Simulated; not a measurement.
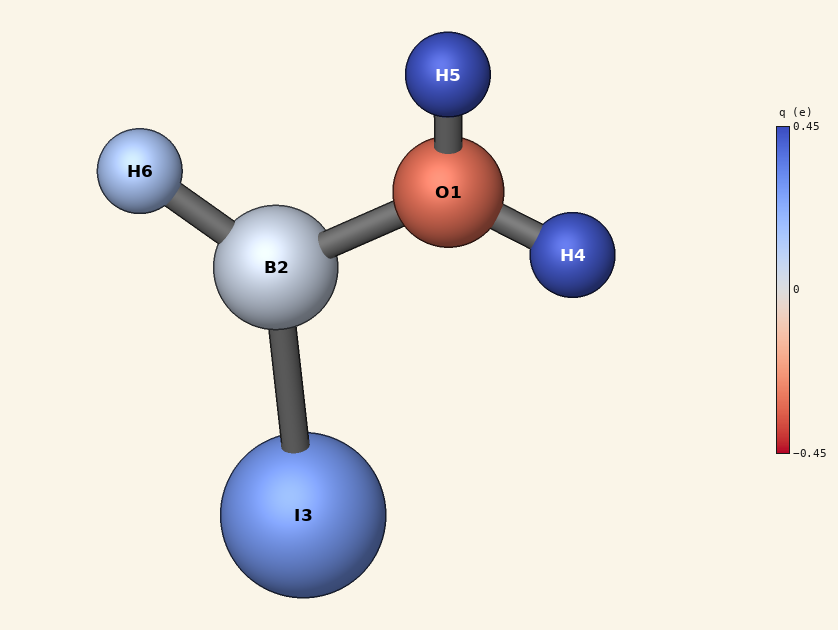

Atoms are coloured by their Mulliken charges. State: charge +1, singlet. The geometry was computed by an optimisation with PBE0-D4/def2-TZVP. No frequency run is at hand to confirm it as a minimum. Method: RKS PBE0-D4/def2-TZVP, core potentials on I.

**Which atom carries the highest charge (most positive or least negative)?**

H5 (0.43 e).

**And the lowest?**

O1 (−0.31 e).

List the Mulliken charges.

| atom | value (e) |
| --- | --- |
| O1 | −0.31 |
| B2 | 0.05 |
| I3 | 0.27 |
| H4 | 0.42 |
| H5 | 0.43 |
| H6 | 0.13 |

Mulliken values depend strongly on the basis set and can even reverse the polarity of a bond.

The PBE0-D4/def2-TZVP relaxation behind this (6 atoms in its input) took 17 s (wall time) on 2 threads of Arm Neoverse V1. The host was shared, and the program was a development build.
